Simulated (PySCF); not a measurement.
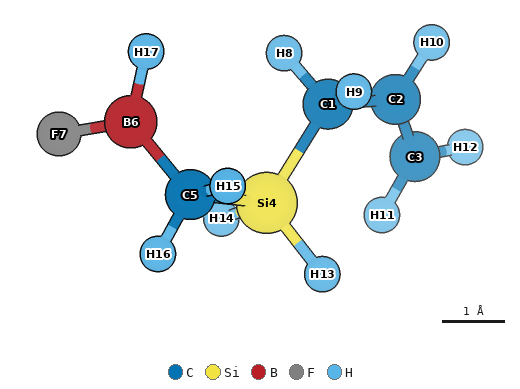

The structure (ball-and-stick view, seen at a tilt; atoms are numbered from 1 in the order of the input).

C$_{4}$H$_{10}$BFSi: NMR shielding calculation

C$_{4}$H$_{10}$BFSi, computed with GIAO PBE0/pcSseg-1 NMR shielding, non-relativistic, gas phase (PySCF 2.14.0).

The geometry comes from this level: B3LYP-D3(BJ)/def2-SVP. Figures and captions count atoms from 1; the log counts them from 0 in places.

The input
```
{"job": {"kind": "nmr", "xc": "PBE0", "basis": "pcSseg-1", "pop": false}, "charge": 0, "multiplicity": 1}
C     -0.855334    -0.096999     0.642579
C     -1.734156    -1.313229     0.769777
C     -1.719591    -2.396048    -0.012884
Si     0.340279    -0.014634    -0.824975
C      1.248504     1.660066    -0.801489
B      2.045122     1.835317     0.513565
F      3.324423     1.468824     0.574363
H     -0.261683     0.025129     1.569137
H     -1.487308     0.811183     0.607296
H     -2.451526    -1.288556     1.600940
H     -1.034558    -2.500254    -0.860557
H     -2.399716    -3.232941     0.165937
H     -0.401036    -0.141341    -2.113998
H      1.341736    -1.118093    -0.751163
H      0.463707     2.428101    -0.905656
H      1.902834     1.676859    -1.689444
H      1.562942     2.255198     1.542542
```

The first line tells a small driver script what to run in PySCF; the rest is the geometry in Å.

Launched with:
```bash
OMP_NUM_THREADS=1 python <driver script> task.json out
```

The program's output
```
coarse grid: 14344 points
cycle   1  E = -572.0614711105  dE =  3.997e-01  |g| = 5.828e-01  |ddm| = 3.546e+00
cycle   2  E = -572.0283729791  dE =  3.310e-02  |g| = 7.600e-01  |ddm| = 9.921e-01
cycle   3  E = -572.1321570208  dE = -1.038e-01  |g| = 8.727e-02  |ddm| = 5.806e-01
cycle   4  E = -572.1333658323  dE = -1.209e-03  |g| = 2.836e-02  |ddm| = 7.227e-02
cycle   5  E = -572.1335365325  dE = -1.707e-04  |g| = 4.056e-03  |ddm| = 2.527e-02
cycle   6  E = -572.1335402574  dE = -3.725e-06  |g| = 1.624e-03  |ddm| = 5.828e-03
final grid: 133296 points
cycle   7  E = -572.1777269409  dE = -3.871e-05  |g| = 7.126e-03  |ddm| = 2.356e-02
cycle   8  E = -572.1777226282  dE =  4.313e-06  |g| = 8.203e-03  |ddm| = 1.309e-02
cycle   9  E = -572.1777397344  dE = -1.711e-05  |g| = 7.681e-04  |ddm| = 7.162e-03
cycle  10  E = -572.1777398593  dE = -1.248e-07  |g| = 3.152e-04  |ddm| = 8.222e-04
cycle  11  E = -572.1777398839  dE = -2.465e-08  |g| = 6.497e-05  |ddm| = 2.593e-04
cycle  12  E = -572.1777398849  dE = -9.628e-10  |g| = 1.732e-05  |ddm| = 6.464e-05
```

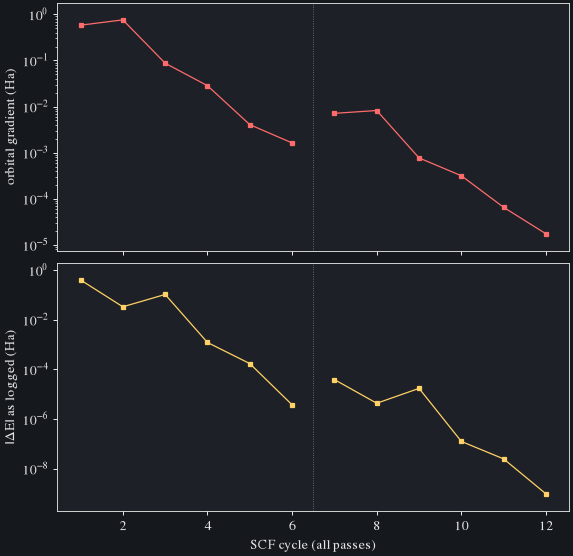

Convergence of the self-consistent field: orbital gradient and size of the energy change against the SCF cycle. The dotted line marks the change from a coarse to the final integration grid. The first 6 cycles use a coarse grid, the final grid takes over at cycle 7, and the field converges after 12 cycles in all.

```
converged SCF energy = -572.1777398849

GIAO shielding tensors (ppm)
atom      isotropic    diamagn.    paramagn.     s11        s22        s33       span
  0 C      165.401     257.188     -91.787    146.960    160.218    189.026     42.066
  1 C       39.952     252.518    -212.566    -80.935     43.578    157.213    238.147
  2 C       60.051     256.242    -196.191    -54.040     76.014    158.179    212.220
  3 Si     392.991     883.110    -490.119    361.112    388.373    429.489     68.377
  4 C      172.812     260.478     -87.666    147.757    174.010    196.669     48.911
  5 B       44.636     191.788    -147.152    -22.693     67.027     89.575    112.268
  6 F      179.971     464.145    -284.173     -5.230     69.687    475.457    480.687
  7 H       29.577      33.606      -4.029     24.772     29.339     34.619      9.847
  8 H       29.650      33.101      -3.451     25.032     29.251     34.669      9.637
  9 H       25.030      28.689      -3.659     22.446     24.885     27.760      5.314
 10 H       25.988      32.540      -6.552     23.141     24.455     30.368      7.228
 11 H       25.913      27.239      -1.326     23.582     24.849     29.308      5.727
 12 H       26.829      30.965      -4.136     23.250     25.850     31.387      8.137
 13 H       26.955      31.500      -4.545     23.242     26.360     31.263      8.021
 14 H       30.370      32.082      -1.712     26.722     28.575     35.812      9.090
 15 H       30.467      30.073       0.394     26.698     27.863     36.841     10.143
 16 H       25.806      29.357      -3.551     23.200     24.835     29.383      6.182
```

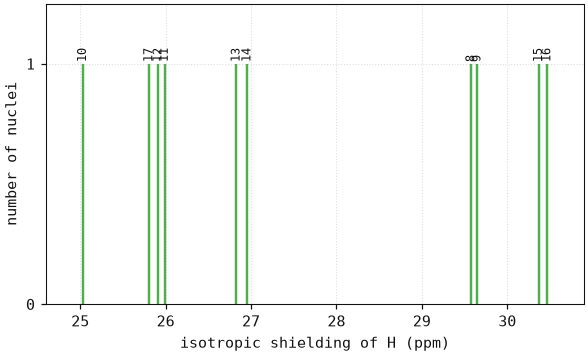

Isotropic shieldings of the hydrogen nuclei in this fixed geometry, labelled by atom number; shielding grows to the right, so chemical shift grows to the left. The least shielded is H10 (25.0 ppm), the most shielded H16 (30.5 ppm).

Summary

- outcome: converged
- total energy: −572.177740 hartree
- HOMO: −7.60 eV
- LUMO: −0.67 eV
- dipole moment: 1.55 D
- isotropic shielding, C: 40.0 to 172.8 ppm
- isotropic shielding, Si: 393.0 ppm
- isotropic shielding, B: 44.6 ppm
- isotropic shielding, F: 180.0 ppm
- isotropic shielding, H: 25.0 to 30.5 ppm
- hardware: 1 CPU thread, shared host
- wall time: 20 s
- peak memory: 0.83 GiB

Hardware used: one thread of Arm Neoverse V1. The machine was shared with other jobs.
